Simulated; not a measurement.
# Mg on the K site in KCl: how the atoms around it move

Mg on the K site in KCl, a crystal with space group Fm3̄m: charge state +1, in a supercell of 64 atoms. The atoms were relaxed with PBE.

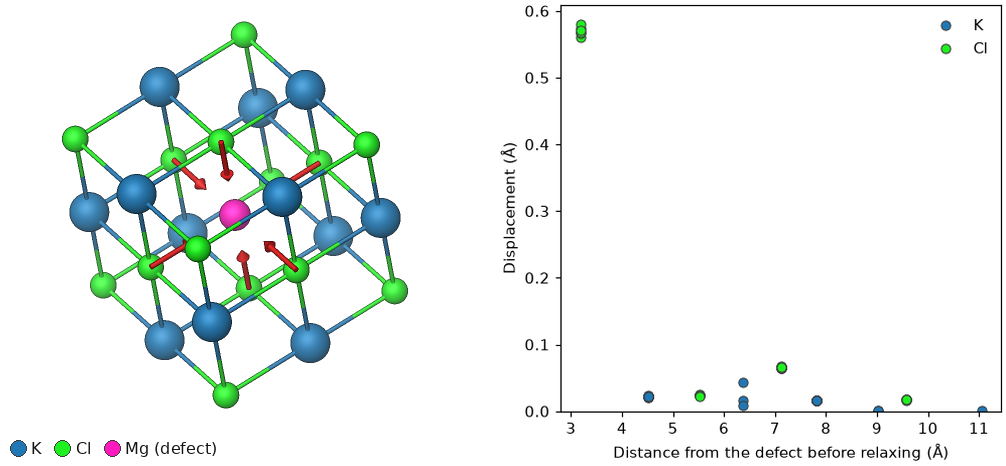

Left: the surroundings of the defect before relaxing, with arrows 3 times as long as the displacements. Right: how far each other atom moves.

The nearest neighbours of the Mg atom are six Cl. Their distance from it shrinks from 3.19 to 2.62 Å on average. The largest displacement of another atom is 0.58 Å; beyond 6.4 Å, half the shortest distance between a defect and its periodic image, no atom moves by more than 0.07 Å.

Run time: 72 s on 4 threads of Arm Neoverse V2, shared host (relaxation of atoms, PBE, K31MgCl32, 64 atoms, charge +1, k-mesh 1×1×1, cutoff 420 eV).
